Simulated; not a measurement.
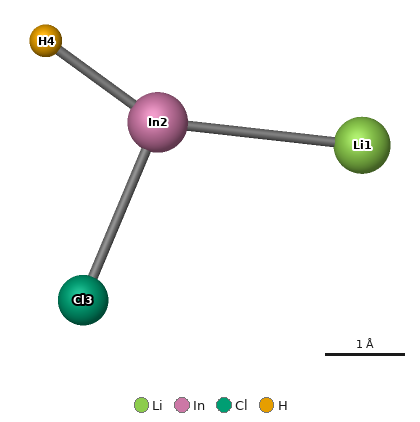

Fig. 1: The input geometry (ball-and-stick view, seen on its broad side; atoms are numbered from 1 in the order of the input). Sticks mark near contacts. Bond lengths as drawn: Cl–In 2.47 Å, H–In 1.78 Å and In–Li 2.65 Å.

# Run report: InLiHCl, molecular dynamics (part 1 of 3)

System: InLiHCl.
Method: RKS B3LYP/def2-SVP.

It belongs to a series of runs on one base structure; here: dynamics from the start. Figures and captions count atoms from 1; the log counts them from 0 in places.

Output
```
Engine: dft, aarch64-unknown-linux-gnu
Functional definition: B3LYP
  parameter a0 = 0.2
  parameter ax = 0.72
  parameter ac = 0.81
  exchange = (1 - a0 - ax)*slater_x + ax*b88_x + a0*exact_x
  correlation = (1 - ac)*vwn_rpa_c + ac*lyp_c
735 factors; integrals over basis functions are off by at most 2.7e-4 eV
mean field evaluation 1: about -17915.6844 eV, gradient 1.9e1 eV
mean field evaluation 2: about -17914.4609 eV, gradient 2.8e1 eV
mean field evaluation 4: about -17917.0466 eV, gradient 1.2e0 eV
mean field evaluation 8: about -17917.0627 eV, gradient 1.1e-2 eV
mean field -17917.06271231 eV, -658.4399100563 hartree, gradient 3.1e-5 eV, S^2 0.000000; 0 other end points of the search recorded, 0 dependent functions left out
the calculation of the forces begins
reference -17917.06298762 eV, -658.4399201734 hartree; 21, 21 occupied and 37, 37 virtual orbitals, 735 factors
md step     0: t =     0.00 fs  T =   225.0 K  F+E_penalty+E_count = -17917.06271231 eV  E_kin = 0.116334 eV  (24 SCF iters)
these checks for a lower state are left out or cut short: starts, cluster_reference, orbital_swaps, neighbouring_geometries, increment
735 factors; integrals over basis functions are off by at most 2.7e-4 eV
mean field evaluation 16: about -17917.0521 eV, gradient 3.2e-1 eV
mean field -17917.06261287 eV, -658.4399064018 hartree, gradient 1.6e-5 eV, S^2 0.000000; 0 other end points of the search recorded, 0 dependent functions left out
the calculation of the forces begins
reference -17917.06288804 eV, -658.4399165140 hartree; 21, 21 occupied and 37, 37 virtual orbitals, 735 factors
md step     1: t =     0.50 fs  T =   217.4 K  F+E_penalty+E_count = -17917.06261287 eV  E_kin = 0.112391 eV  (22 SCF iters)
[... from here on the SCF iterations and repeated set-up lines of each step are left out, up to the last step ...]
md step     2: t =     1.00 fs  T =   200.1 K  F+E_penalty+E_count = -17917.06234262 eV  E_kin = 0.103452 eV  (22 SCF iters)
md step     3: t =     1.50 fs  T =   201.6 K  F+E_penalty+E_count = -17917.06199993 eV  E_kin = 0.104239 eV  (22 SCF iters)
md step     4: t =     2.00 fs  T =   215.3 K  F+E_penalty+E_count = -17917.06162254 eV  E_kin = 0.111323 eV  (22 SCF iters)
md step     5: t =     2.50 fs  T =   218.9 K  F+E_penalty+E_count = -17917.06122979 eV  E_kin = 0.113190 eV  (23 SCF iters)
md step     6: t =     3.00 fs  T =   214.6 K  F+E_penalty+E_count = -17917.06081872 eV  E_kin = 0.110949 eV  (20 SCF iters)
md step     7: t =     3.50 fs  T =   224.2 K  F+E_penalty+E_count = -17917.06034874 eV  E_kin = 0.115912 eV  (20 SCF iters)
md step     8: t =     4.00 fs  T =   184.7 K  F+E_penalty+E_count = -17917.05990210 eV  E_kin = 0.095489 eV  (20 SCF iters)
md step     9: t =     4.50 fs  T =   183.5 K  F+E_penalty+E_count = -17917.05958870 eV  E_kin = 0.094882 eV  (19 SCF iters)
md step    10: t =     5.00 fs  T =   170.7 K  F+E_penalty+E_count = -17917.05924873 eV  E_kin = 0.088274 eV  (19 SCF iters)
md step    11: t =     5.50 fs  T =   152.9 K  F+E_penalty+E_count = -17917.05866868 eV  E_kin = 0.079073 eV  (19 SCF iters)
md step    12: t =     6.00 fs  T =   148.4 K  F+E_penalty+E_count = -17917.05815765 eV  E_kin = 0.076738 eV  (19 SCF iters)
md step    13: t =     6.50 fs  T =   165.9 K  F+E_penalty+E_count = -17917.05801589 eV  E_kin = 0.085753 eV  (19 SCF iters)
md step    14: t =     7.00 fs  T =   173.2 K  F+E_penalty+E_count = -17917.05786707 eV  E_kin = 0.089542 eV  (19 SCF iters)
md step    15: t =     7.50 fs  T =   145.4 K  F+E_penalty+E_count = -17917.05771937 eV  E_kin = 0.075158 eV  (19 SCF iters)
md step    16: t =     8.00 fs  T =   174.8 K  F+E_penalty+E_count = -17917.05751347 eV  E_kin = 0.090387 eV  (19 SCF iters)
md step    17: t =     8.50 fs  T =   150.1 K  F+E_penalty+E_count = -17917.05711078 eV  E_kin = 0.077627 eV  (19 SCF iters)
md step    18: t =     9.00 fs  T =   141.7 K  F+E_penalty+E_count = -17917.05661317 eV  E_kin = 0.073259 eV  (19 SCF iters)
md step    19: t =     9.50 fs  T =   152.5 K  F+E_penalty+E_count = -17917.05609449 eV  E_kin = 0.078823 eV  (19 SCF iters)
md step    20: t =    10.00 fs  T =   168.6 K  F+E_penalty+E_count = -17917.05577923 eV  E_kin = 0.087188 eV  (19 SCF iters)
md step    21: t =    10.50 fs  T =   158.8 K  F+E_penalty+E_count = -17917.05550973 eV  E_kin = 0.082109 eV  (20 SCF iters)
md step    22: t =    11.00 fs  T =   149.5 K  F+E_penalty+E_count = -17917.05508882 eV  E_kin = 0.077273 eV  (20 SCF iters)
md step    23: t =    11.50 fs  T =   175.3 K  F+E_penalty+E_count = -17917.05475230 eV  E_kin = 0.090662 eV  (25 SCF iters)
md step    24: t =    12.00 fs  T =   132.3 K  F+E_penalty+E_count = -17917.05465767 eV  E_kin = 0.068404 eV  (19 SCF iters)
md step    25: t =    12.50 fs  T =   111.0 K  F+E_penalty+E_count = -17917.05474383 eV  E_kin = 0.057371 eV  (19 SCF iters)
md step    26: t =    13.00 fs  T =    97.6 K  F+E_penalty+E_count = -17917.05483510 eV  E_kin = 0.050469 eV  (19 SCF iters)
md step    27: t =    13.50 fs  T =   121.2 K  F+E_penalty+E_count = -17917.05485824 eV  E_kin = 0.062659 eV  (19 SCF iters)
md step    28: t =    14.00 fs  T =   137.5 K  F+E_penalty+E_count = -17917.05501952 eV  E_kin = 0.071107 eV  (19 SCF iters)
md step    29: t =    14.50 fs  T =   140.0 K  F+E_penalty+E_count = -17917.05523872 eV  E_kin = 0.072402 eV  (22 SCF iters)
md step    30: t =    15.00 fs  T =   135.6 K  F+E_penalty+E_count = -17917.05554788 eV  E_kin = 0.070134 eV  (22 SCF iters)
md step    31: t =    15.50 fs  T =   154.3 K  F+E_penalty+E_count = -17917.05597514 eV  E_kin = 0.079765 eV  (22 SCF iters)
md step    32: t =    16.00 fs  T =   184.3 K  F+E_penalty+E_count = -17917.05623737 eV  E_kin = 0.095314 eV  (23 SCF iters)
md step    33: t =    16.50 fs  T =   194.3 K  F+E_penalty+E_count = -17917.05623434 eV  E_kin = 0.100458 eV  (23 SCF iters)
md step    34: t =    17.00 fs  T =   203.0 K  F+E_penalty+E_count = -17917.05603424 eV  E_kin = 0.104983 eV  (23 SCF iters)
md step    35: t =    17.50 fs  T =   222.2 K  F+E_penalty+E_count = -17917.05577050 eV  E_kin = 0.114881 eV  (22 SCF iters)
md step    36: t =    18.00 fs  T =   245.5 K  F+E_penalty+E_count = -17917.05551776 eV  E_kin = 0.126956 eV  (22 SCF iters)
md step    37: t =    18.50 fs  T =   221.8 K  F+E_penalty+E_count = -17917.05516799 eV  E_kin = 0.114700 eV  (23 SCF iters)
md step    38: t =    19.00 fs  T =   255.9 K  F+E_penalty+E_count = -17917.05466335 eV  E_kin = 0.132336 eV  (23 SCF iters)
md step    39: t =    19.50 fs  T =   279.5 K  F+E_penalty+E_count = -17917.05411735 eV  E_kin = 0.144515 eV  (23 SCF iters)
md step    40: t =    20.00 fs  T =   275.9 K  F+E_penalty+E_count = -17917.05351746 eV  E_kin = 0.142656 eV  (23 SCF iters)
md step    41: t =    20.50 fs  T =   270.5 K  F+E_penalty+E_count = -17917.05306602 eV  E_kin = 0.139855 eV  (22 SCF iters)
md step    42: t =    21.00 fs  T =   274.7 K  F+E_penalty+E_count = -17917.05272875 eV  E_kin = 0.142012 eV  (22 SCF iters)
md step    43: t =    21.50 fs  T =   304.0 K  F+E_penalty+E_count = -17917.05216211 eV  E_kin = 0.157180 eV  (22 SCF iters)
md step    44: t =    22.00 fs  T =   269.8 K  F+E_penalty+E_count = -17917.05118836 eV  E_kin = 0.139487 eV  (23 SCF iters)
md step    45: t =    22.50 fs  T =   268.0 K  F+E_penalty+E_count = -17917.04993779 eV  E_kin = 0.138573 eV  (23 SCF iters)
md step    46: t =    23.00 fs  T =   290.1 K  F+E_penalty+E_count = -17917.04868182 eV  E_kin = 0.149974 eV  (25 SCF iters)
md step    47: t =    23.50 fs  T =   261.1 K  F+E_penalty+E_count = -17917.04752709 eV  E_kin = 0.135007 eV  (23 SCF iters)
md step    48: t =    24.00 fs  T =   258.0 K  F+E_penalty+E_count = -17917.04624412 eV  E_kin = 0.133421 eV  (23 SCF iters)
md step    49: t =    24.50 fs  T =   258.0 K  F+E_penalty+E_count = -17917.04479396 eV  E_kin = 0.133376 eV  (23 SCF iters)
md step    50: t =    25.00 fs  T =   236.6 K  F+E_penalty+E_count = -17917.04348907 eV  E_kin = 0.122357 eV  (23 SCF iters)
md step    51: t =    25.50 fs  T =   215.5 K  F+E_penalty+E_count = -17917.04232060 eV  E_kin = 0.111411 eV  (21 SCF iters)
md step    52: t =    26.00 fs  T =   202.3 K  F+E_penalty+E_count = -17917.04116520 eV  E_kin = 0.104620 eV  (22 SCF iters)
md step    53: t =    26.50 fs  T =   199.0 K  F+E_penalty+E_count = -17917.03984620 eV  E_kin = 0.102888 eV  (21 SCF iters)
md step    54: t =    27.00 fs  T =   235.8 K  F+E_penalty+E_count = -17917.03833979 eV  E_kin = 0.121925 eV  (22 SCF iters)
md step    55: t =    27.50 fs  T =   233.2 K  F+E_penalty+E_count = -17917.03724113 eV  E_kin = 0.120548 eV  (23 SCF iters)
md step    56: t =    28.00 fs  T =   264.6 K  F+E_penalty+E_count = -17917.03643650 eV  E_kin = 0.136791 eV  (23 SCF iters)
md step    57: t =    28.50 fs  T =   309.3 K  F+E_penalty+E_count = -17917.03539456 eV  E_kin = 0.159941 eV  (23 SCF iters)
md step    58: t =    29.00 fs  T =   298.2 K  F+E_penalty+E_count = -17917.03443711 eV  E_kin = 0.154196 eV  (23 SCF iters)
md step    59: t =    29.50 fs  T =   291.9 K  F+E_penalty+E_count = -17917.03358348 eV  E_kin = 0.150904 eV  (20 SCF iters)
md step    60: t =    30.00 fs  T =   268.3 K  F+E_penalty+E_count = -17917.03267765 eV  E_kin = 0.138704 eV  (20 SCF iters)
md step    61: t =    30.50 fs  T =   271.1 K  F+E_penalty+E_count = -17917.03186377 eV  E_kin = 0.140187 eV  (20 SCF iters)
md step    62: t =    31.00 fs  T =   295.2 K  F+E_penalty+E_count = -17917.03111152 eV  E_kin = 0.152618 eV  (19 SCF iters)
md step    63: t =    31.50 fs  T =   261.3 K  F+E_penalty+E_count = -17917.03044326 eV  E_kin = 0.135081 eV  (19 SCF iters)
md step    64: t =    32.00 fs  T =   263.1 K  F+E_penalty+E_count = -17917.02983173 eV  E_kin = 0.136015 eV  (19 SCF iters)
md step    65: t =    32.50 fs  T =   248.0 K  F+E_penalty+E_count = -17917.02897893 eV  E_kin = 0.128227 eV  (22 SCF iters)
md step    66: t =    33.00 fs  T =   229.6 K  F+E_penalty+E_count = -17917.02773942 eV  E_kin = 0.118693 eV  (22 SCF iters)
md step    67: t =    33.50 fs  T =   229.9 K  F+E_penalty+E_count = -17917.02621412 eV  E_kin = 0.118863 eV  (19 SCF iters)
md step    68: t =    34.00 fs  T =   202.0 K  F+E_penalty+E_count = -17917.02486999 eV  E_kin = 0.104425 eV  (19 SCF iters)
md step    69: t =    34.50 fs  T =   178.0 K  F+E_penalty+E_count = -17917.02386137 eV  E_kin = 0.092036 eV  (19 SCF iters)
md step    70: t =    35.00 fs  T =   172.2 K  F+E_penalty+E_count = -17917.02275532 eV  E_kin = 0.089041 eV  (25 SCF iters)
md step    71: t =    35.50 fs  T =   199.0 K  F+E_penalty+E_count = -17917.02158888 eV  E_kin = 0.102898 eV  (19 SCF iters)
md step    72: t =    36.00 fs  T =   188.8 K  F+E_penalty+E_count = -17917.02058892 eV  E_kin = 0.097609 eV  (19 SCF iters)
md step    73: t =    36.50 fs  T =   163.7 K  F+E_penalty+E_count = -17917.01996434 eV  E_kin = 0.084663 eV  (20 SCF iters)
md step    74: t =    37.00 fs  T =   154.8 K  F+E_penalty+E_count = -17917.01976005 eV  E_kin = 0.080062 eV  (20 SCF iters)
md step    75: t =    37.50 fs  T =   119.2 K  F+E_penalty+E_count = -17917.01963365 eV  E_kin = 0.061610 eV  (19 SCF iters)
md step    76: t =    38.00 fs  T =   103.5 K  F+E_penalty+E_count = -17917.01988541 eV  E_kin = 0.053526 eV  (19 SCF iters)
md step    77: t =    38.50 fs  T =   114.4 K  F+E_penalty+E_count = -17917.02051844 eV  E_kin = 0.059168 eV  (22 SCF iters)
md step    78: t =    39.00 fs  T =   123.0 K  F+E_penalty+E_count = -17917.02125225 eV  E_kin = 0.063598 eV  (22 SCF iters)
md step    79: t =    39.50 fs  T =   153.9 K  F+E_penalty+E_count = -17917.02192637 eV  E_kin = 0.079561 eV  (23 SCF iters)
md step    80: t =    40.00 fs  T =   165.6 K  F+E_penalty+E_count = -17917.02219608 eV  E_kin = 0.085647 eV  (29 SCF iters)
md step    81: t =    40.50 fs  T =   201.0 K  F+E_penalty+E_count = -17917.02213040 eV  E_kin = 0.103919 eV  (29 SCF iters)
md step    82: t =    41.00 fs  T =   209.0 K  F+E_penalty+E_count = -17917.02184366 eV  E_kin = 0.108037 eV  (29 SCF iters)
md step    83: t =    41.50 fs  T =   194.0 K  F+E_penalty+E_count = -17917.02111327 eV  E_kin = 0.100329 eV  (29 SCF iters)
md step    84: t =    42.00 fs  T =   179.8 K  F+E_penalty+E_count = -17917.01983642 eV  E_kin = 0.092965 eV  (29 SCF iters)
md step    85: t =    42.50 fs  T =   184.4 K  F+E_penalty+E_count = -17917.01870252 eV  E_kin = 0.095330 eV  (23 SCF iters)
md step    86: t =    43.00 fs  T =   182.9 K  F+E_penalty+E_count = -17917.01830747 eV  E_kin = 0.094577 eV  (23 SCF iters)
md step    87: t =    43.50 fs  T =   196.1 K  F+E_penalty+E_count = -17917.01836198 eV  E_kin = 0.101414 eV  (21 SCF iters)
md step    88: t =    44.00 fs  T =   179.1 K  F+E_penalty+E_count = -17917.01849787 eV  E_kin = 0.092611 eV  (22 SCF iters)
md step    89: t =    44.50 fs  T =   142.9 K  F+E_penalty+E_count = -17917.01921347 eV  E_kin = 0.073890 eV  (22 SCF iters)
md step    90: t =    45.00 fs  T =   163.8 K  F+E_penalty+E_count = -17917.02095907 eV  E_kin = 0.084676 eV  (22 SCF iters)
md step    91: t =    45.50 fs  T =   180.3 K  F+E_penalty+E_count = -17917.02378418 eV  E_kin = 0.093229 eV  (22 SCF iters)
md step    92: t =    46.00 fs  T =   214.7 K  F+E_penalty+E_count = -17917.02772834 eV  E_kin = 0.110989 eV  (24 SCF iters)
md step    93: t =    46.50 fs  T =   220.6 K  F+E_penalty+E_count = -17917.03228705 eV  E_kin = 0.114083 eV  (29 SCF iters)
md step    94: t =    47.00 fs  T =   263.0 K  F+E_penalty+E_count = -17917.03688081 eV  E_kin = 0.136005 eV  (28 SCF iters)
md step    95: t =    47.50 fs  T =   244.8 K  F+E_penalty+E_count = -17917.04084986 eV  E_kin = 0.126551 eV  (28 SCF iters)
md step    96: t =    48.00 fs  T =   211.2 K  F+E_penalty+E_count = -17917.04382583 eV  E_kin = 0.109176 eV  (28 SCF iters)
md step    97: t =    48.50 fs  T =   189.0 K  F+E_penalty+E_count = -17917.04583035 eV  E_kin = 0.097719 eV  (28 SCF iters)
md step    98: t =    49.00 fs  T =   189.1 K  F+E_penalty+E_count = -17917.04689964 eV  E_kin = 0.097756 eV  (28 SCF iters)
md step    99: t =    49.50 fs  T =   192.9 K  F+E_penalty+E_count = -17917.04716425 eV  E_kin = 0.099743 eV  (28 SCF iters)
md step   100: t =    50.00 fs  T =   190.7 K  F+E_penalty+E_count = -17917.04667446 eV  E_kin = 0.098624 eV  (28 SCF iters)
md step   101: t =    50.50 fs  T =   183.1 K  F+E_penalty+E_count = -17917.04549523 eV  E_kin = 0.094687 eV  (28 SCF iters)
md step   102: t =    51.00 fs  T =   180.8 K  F+E_penalty+E_count = -17917.04390052 eV  E_kin = 0.093456 eV  (29 SCF iters)
md step   103: t =    51.50 fs  T =   199.4 K  F+E_penalty+E_count = -17917.04232200 eV  E_kin = 0.103086 eV  (29 SCF iters)
md step   104: t =    52.00 fs  T =   195.4 K  F+E_penalty+E_count = -17917.04131686 eV  E_kin = 0.101027 eV  (23 SCF iters)
md step   105: t =    52.50 fs  T =   212.8 K  F+E_penalty+E_count = -17917.04120185 eV  E_kin = 0.110014 eV  (23 SCF iters)
md step   106: t =    53.00 fs  T =   219.9 K  F+E_penalty+E_count = -17917.04161355 eV  E_kin = 0.113713 eV  (22 SCF iters)
md step   107: t =    53.50 fs  T =   248.0 K  F+E_penalty+E_count = -17917.04237645 eV  E_kin = 0.128208 eV  (22 SCF iters)
md step   108: t =    54.00 fs  T =   249.3 K  F+E_penalty+E_count = -17917.04371050 eV  E_kin = 0.128901 eV  (22 SCF iters)
md step   109: t =    54.50 fs  T =   279.8 K  F+E_penalty+E_count = -17917.04525633 eV  E_kin = 0.144655 eV  (23 SCF iters)
md step   110: t =    55.00 fs  T =   264.8 K  F+E_penalty+E_count = -17917.04738495 eV  E_kin = 0.136887 eV  (23 SCF iters)
md step   111: t =    55.50 fs  T =   272.2 K  F+E_penalty+E_count = -17917.05012150 eV  E_kin = 0.140714 eV  (25 SCF iters)
md step   112: t =    56.00 fs  T =   290.5 K  F+E_penalty+E_count = -17917.05253532 eV  E_kin = 0.150180 eV  (22 SCF iters)
md step   113: t =    56.50 fs  T =   342.3 K  F+E_penalty+E_count = -17917.05443768 eV  E_kin = 0.176998 eV  (22 SCF iters)
md step   114: t =    57.00 fs  T =   316.4 K  F+E_penalty+E_count = -17917.05595024 eV  E_kin = 0.163602 eV  (23 SCF iters)
md step   115: t =    57.50 fs  T =   348.9 K  F+E_penalty+E_count = -17917.05694017 eV  E_kin = 0.180383 eV  (28 SCF iters)
md step   116: t =    58.00 fs  T =   379.1 K  F+E_penalty+E_count = -17917.05716394 eV  E_kin = 0.196000 eV  (28 SCF iters)
md step   117: t =    58.50 fs  T =   408.5 K  F+E_penalty+E_count = -17917.05660928 eV  E_kin = 0.211205 eV  (23 SCF iters)
md step   118: t =    59.00 fs  T =   408.7 K  F+E_penalty+E_count = -17917.05528015 eV  E_kin = 0.211303 eV  (23 SCF iters)
md step   119: t =    59.50 fs  T =   407.1 K  F+E_penalty+E_count = -17917.05325432 eV  E_kin = 0.210464 eV  (28 SCF iters)
md step   120: t =    60.00 fs  T =   441.1 K  F+E_penalty+E_count = -17917.05099721 eV  E_kin = 0.228070 eV  (22 SCF iters)
md step   121: t =    60.50 fs  T =   399.1 K  F+E_penalty+E_count = -17917.04880355 eV  E_kin = 0.206368 eV  (23 SCF iters)
md step   122: t =    61.00 fs  T =   376.5 K  F+E_penalty+E_count = -17917.04652458 eV  E_kin = 0.194644 eV  (23 SCF iters)
md step   123: t =    61.50 fs  T =   406.7 K  F+E_penalty+E_count = -17917.04383988 eV  E_kin = 0.210303 eV  (23 SCF iters)
md step   124: t =    62.00 fs  T =   416.1 K  F+E_penalty+E_count = -17917.04046815 eV  E_kin = 0.215127 eV  (23 SCF iters)
md step   125: t =    62.50 fs  T =   367.7 K  F+E_penalty+E_count = -17917.03702155 eV  E_kin = 0.190140 eV  (23 SCF iters)
md step   126: t =    63.00 fs  T =   354.3 K  F+E_penalty+E_count = -17917.03414004 eV  E_kin = 0.183169 eV  (23 SCF iters)
md step   127: t =    63.50 fs  T =   354.5 K  F+E_penalty+E_count = -17917.03144614 eV  E_kin = 0.183301 eV  (23 SCF iters)
md step   128: t =    64.00 fs  T =   325.7 K  F+E_penalty+E_count = -17917.02893424 eV  E_kin = 0.168389 eV  (23 SCF iters)
md step   129: t =    64.50 fs  T =   307.8 K  F+E_penalty+E_count = -17917.02681528 eV  E_kin = 0.159165 eV  (23 SCF iters)
md step   130: t =    65.00 fs  T =   308.7 K  F+E_penalty+E_count = -17917.02482839 eV  E_kin = 0.159617 eV  (23 SCF iters)
md step   131: t =    65.50 fs  T =   294.8 K  F+E_penalty+E_count = -17917.02273968 eV  E_kin = 0.152429 eV  (23 SCF iters)
md step   132: t =    66.00 fs  T =   255.0 K  F+E_penalty+E_count = -17917.02056453 eV  E_kin = 0.131848 eV  (23 SCF iters)
md step   133: t =    66.50 fs  T =   240.0 K  F+E_penalty+E_count = -17917.01836534 eV  E_kin = 0.124114 eV  (25 SCF iters)
md step   134: t =    67.00 fs  T =   216.4 K  F+E_penalty+E_count = -17917.01605341 eV  E_kin = 0.111900 eV  (23 SCF iters)
md step   135: t =    67.50 fs  T =   165.7 K  F+E_penalty+E_count = -17917.01382570 eV  E_kin = 0.085652 eV  (23 SCF iters)
md step   136: t =    68.00 fs  T =   174.4 K  F+E_penalty+E_count = -17917.01177855 eV  E_kin = 0.090162 eV  (23 SCF iters)
md step   137: t =    68.50 fs  T =   135.8 K  F+E_penalty+E_count = -17917.01014505 eV  E_kin = 0.070223 eV  (23 SCF iters)
md step   138: t =    69.00 fs  T =   138.9 K  F+E_penalty+E_count = -17917.00906215 eV  E_kin = 0.071842 eV  (23 SCF iters)
md step   139: t =    69.50 fs  T =   122.2 K  F+E_penalty+E_count = -17917.00798039 eV  E_kin = 0.063166 eV  (23 SCF iters)
md step   140: t =    70.00 fs  T =   100.5 K  F+E_penalty+E_count = -17917.00681222 eV  E_kin = 0.051941 eV  (23 SCF iters)
md step   141: t =    70.50 fs  T =    99.1 K  F+E_penalty+E_count = -17917.00576533 eV  E_kin = 0.051258 eV  (23 SCF iters)
md step   142: t =    71.00 fs  T =    85.0 K  F+E_penalty+E_count = -17917.00483148 eV  E_kin = 0.043947 eV  (23 SCF iters)
md step   143: t =    71.50 fs  T =    72.8 K  F+E_penalty+E_count = -17917.00394301 eV  E_kin = 0.037625 eV  (22 SCF iters)
md step   144: t =    72.00 fs  T =    59.5 K  F+E_penalty+E_count = -17917.00286455 eV  E_kin = 0.030783 eV  (22 SCF iters)
md step   145: t =    72.50 fs  T =    51.0 K  F+E_penalty+E_count = -17917.00181935 eV  E_kin = 0.026366 eV  (22 SCF iters)
md step   146: t =    73.00 fs  T =    49.1 K  F+E_penalty+E_count = -17917.00115542 eV  E_kin = 0.025411 eV  (22 SCF iters)
md step   147: t =    73.50 fs  T =    46.0 K  F+E_penalty+E_count = -17917.00066364 eV  E_kin = 0.023773 eV  (19 SCF iters)
md step   148: t =    74.00 fs  T =    51.2 K  F+E_penalty+E_count = -17917.00015724 eV  E_kin = 0.026496 eV  (19 SCF iters)
md step   149: t =    74.50 fs  T =    85.8 K  F+E_penalty+E_count = -17916.99952150 eV  E_kin = 0.044358 eV  (19 SCF iters)
md step   150: t =    75.00 fs  T =   113.8 K  F+E_penalty+E_count = -17916.99865789 eV  E_kin = 0.058840 eV  (20 SCF iters)
md step   151: t =    75.50 fs  T =   119.9 K  F+E_penalty+E_count = -17916.99781243 eV  E_kin = 0.061973 eV  (20 SCF iters)
md step   152: t =    76.00 fs  T =   151.3 K  F+E_penalty+E_count = -17916.99688204 eV  E_kin = 0.078226 eV  (22 SCF iters)
md step   153: t =    76.50 fs  T =   149.2 K  F+E_penalty+E_count = -17916.99564117 eV  E_kin = 0.077162 eV  (22 SCF iters)
md step   154: t =    77.00 fs  T =   119.1 K  F+E_penalty+E_count = -17916.99444411 eV  E_kin = 0.061602 eV  (22 SCF iters)
md step   155: t =    77.50 fs  T =   107.1 K  F+E_penalty+E_count = -17916.99350343 eV  E_kin = 0.055382 eV  (19 SCF iters)
md step   156: t =    78.00 fs  T =   114.8 K  F+E_penalty+E_count = -17916.99308962 eV  E_kin = 0.059355 eV  (19 SCF iters)
md step   157: t =    78.50 fs  T =   149.3 K  F+E_penalty+E_count = -17916.99341395 eV  E_kin = 0.077183 eV  (25 SCF iters)
md step   158: t =    79.00 fs  T =   182.2 K  F+E_penalty+E_count = -17916.99408997 eV  E_kin = 0.094211 eV  (19 SCF iters)
md step   159: t =    79.50 fs  T =   181.5 K  F+E_penalty+E_count = -17916.99489814 eV  E_kin = 0.093864 eV  (20 SCF iters)
```

Cost: the B3LYP/def2-SVP dynamics run behind this (4 atoms in its input) took 17 min on one thread of Arm Neoverse V2, with a peak memory of 0.12 GiB. Launch command: `dft run input.yaml --threads 1 --pin off --max-ram 2048MiB --backend cpu --events-out ev --progress --plain --runs-dir out`. The host was shared, so the time is rough. The program was a development build.
